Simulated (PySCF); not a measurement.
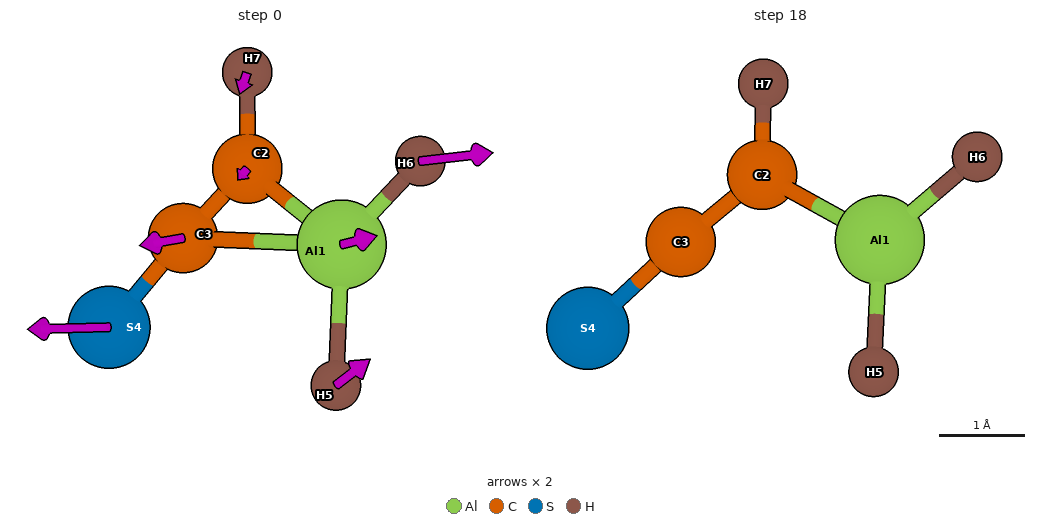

The structure of C$_{2}$H$_{3}$AlS before (left) and after (right) a relaxation, at one scale. The purple arrows give the displacements, 2 times their true length.

A ball-and-stick model, seen at a tilt.



Computed with PySCF 2.14.0, RKS PBE-D4/def2-SVP, density fitting. 

Question: What changed between the two?

Answer: Over 18 geometry steps the energy falls by 345.0 kJ/mol. The atom that moves furthest after the best rigid fit is S4 (0.58 Å). By element the largest moves are S 0.58 Å, H 0.52 Å, C 0.31 Å, Al 0.26 Å. Some distances before and after: Al1–S4 3.319 → 4.139 Å, Al1–C3 2.262 → 2.821 Å, Al1–C2 1.725 → 1.944 Å, Al1–H6 1.404 → 1.598 Å. Among the angles between lasting bonds that change: Al1–C2–C3 101.7° → 118.3°, C2–Al1–H6 102.2° → 117.3°, Al1–C2–H7 129.8° → 120.8°.

Run time: the PySCF run behind this (7 atoms in its input) took 76 s on 2 threads of Intel Xeon 6975P-C. The host was shared with other jobs.
